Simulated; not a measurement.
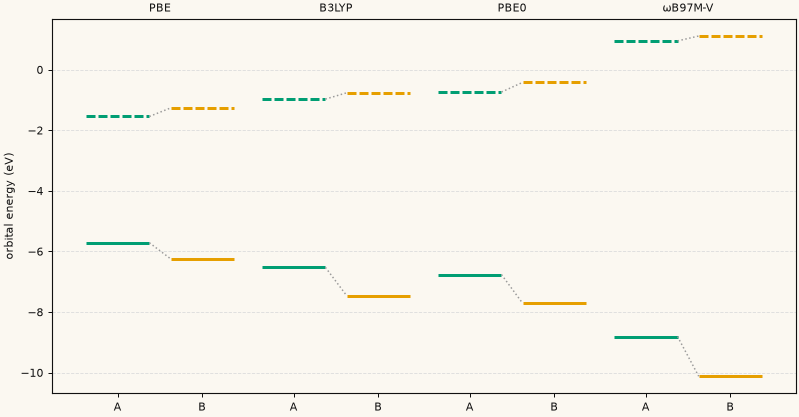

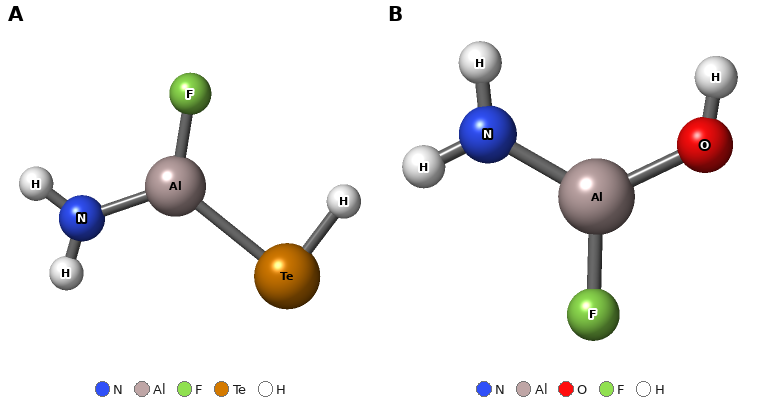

One change: A, AlNH₃TeF (SMILES [NH2][Al]([F])[TeH]), becomes B, AlNH₃OF (SMILES [NH2][Al]([OH])[F]). TeH on Al is replaced by OH. HOMO (solid) and LUMO (dashed) computed in def2-TZVPP at PBE0-D4/def2-TZVP geometries, both minima by their frequencies, gas phase. Empty levels above zero depend strongly on the basis.

What does the change do to HOMO and LUMO?

PBE: the HOMO falls by 0.53 eV, the LUMO rises by 0.28 eV, and the separation goes from 4.17 to 4.98 eV. B3LYP: the HOMO falls by 0.93 eV, the LUMO rises by 0.21 eV, and the separation goes from 5.55 to 6.69 eV. PBE0: the HOMO falls by 0.95 eV, the LUMO rises by 0.32 eV, and the separation goes from 6.03 to 7.29 eV. ωB97M-V: the HOMO falls by 1.31 eV, the LUMO rises by 0.16 eV, and the separation goes from 9.76 to 11.23 eV.

Do the functionals agree on the effect?

They agree on the direction for both levels; the HOMO shift lies between −1.31 and −0.53 eV and the LUMO shift between 0.16 and 0.32 eV, while the separations themselves differ by up to 6.3 eV between functionals.

Caveats: core potentials past krypton; spin-orbit coupling is left out, and with Te it can shift these values.
